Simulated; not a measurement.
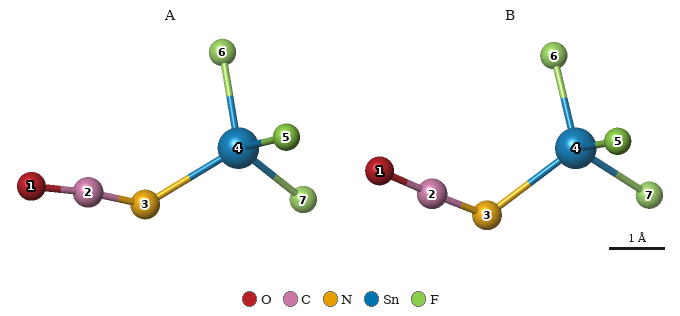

Two geometries of SnCNOF3 (coarse preliminary run), drawn at one scale. One is the start of a relaxation, the other its converged end. The picture is a ball-and-stick view, seen at a tilt.

All numbers below come from RKS PBE-D4/def2-SVP. Settings: force threshold 0.03 eV/Å; at most 200 steps.

Question: Which one is relaxed?

Answer: Structure A is the relaxed one. The start comes from a force field. The energy falls by 0.451 eV in 6 geometry steps. Largest force component: 4.3 eV/Å at the start, 0.0063 eV/Å at the end. The atom that moves furthest after the best rigid fit is O1 (0.34 Å). Largest moves by element: O 0.34 Å, N 0.23 Å, F 0.19 Å, C 0.08 Å, Sn 0.07 Å. Some distances before and after: O1–C2 1.241 → 1.176 Å, Sn4–F6 1.874 → 1.933 Å, C2–N3 1.286 → 1.230 Å, Sn4–F5 1.983 → 1.933 Å. Bond angles that change, for instance: C2–N3–Sn4 117.9° → 132.4°, N3–Sn4–F5 107.8° → 111.9°, O1–C2–N3 178.0° → 174.2°. The run took 8.5 s on 4 threads of Arm Neoverse V2, on a shared host.
